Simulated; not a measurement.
```xyz
11

B    -0.1755   -0.2971    0.3027
N     1.4237    0.0338    0.0970
N    -0.2595   -1.2082    1.2735
H     1.8228   -0.5877    0.8012
C    -1.0931    0.5364   -0.6784
H     1.7863   -0.2053   -0.8214
H     1.6817    0.9956    0.2978
H    -1.1892   -1.5219    1.5235
H    -2.1470    0.3002   -0.5219
H    -0.8700    0.3353   -1.7335
H    -0.9803    1.6188   -0.5404
```

The product side of a reaction path; geometry: PBE0-D4/def2-TZVP.

These are results of RKS PBE0-D4/def2-TZVPP, not measurements.

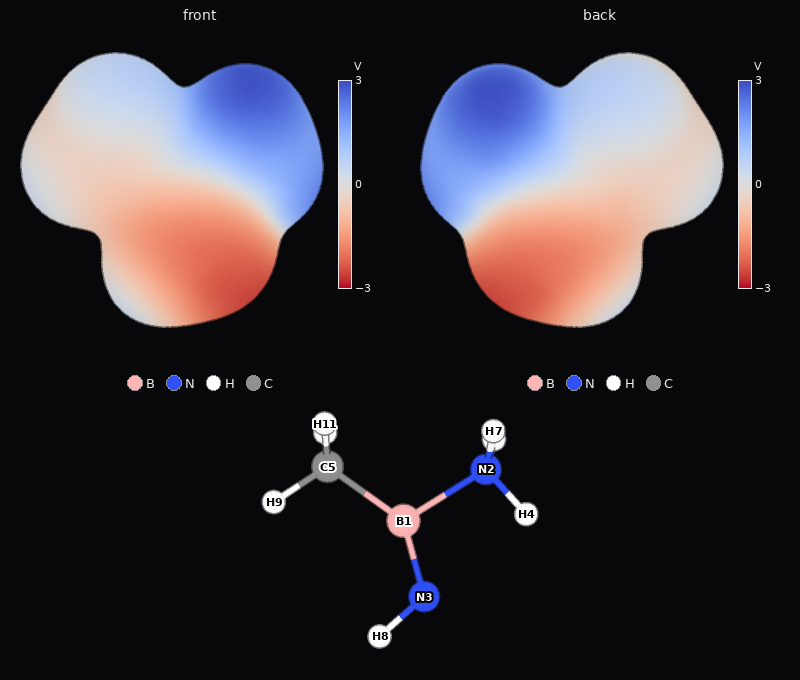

CH7BN2. The molecular electrostatic potential painted on the density surface at 0.002 e/bohr³, seen from the front and from behind; red is negative and blue positive. The bare structure is drawn below in the same view.

**Where is the surface potential most negative and most positive?**

The most negative region (about −2.5 V, or −58 kcal/mol for a unit charge) lies over N3, the most positive (about +2.9 V, or +67 kcal/mol for a unit charge) over H6 and H7. N3 is a likely acceptor of a hydrogen bond.

The PBE0-D4/def2-TZVPP run behind this (11 atoms in its input) took 3.2 s of wall time on 4 threads of Intel Xeon at 2.5 GHz. Command: `dft run in.yaml --threads 4 --pin off --events-out ev --progress --plain --max-ram 9574MiB`. The host was shared, so the time is rough. The program was a development build.
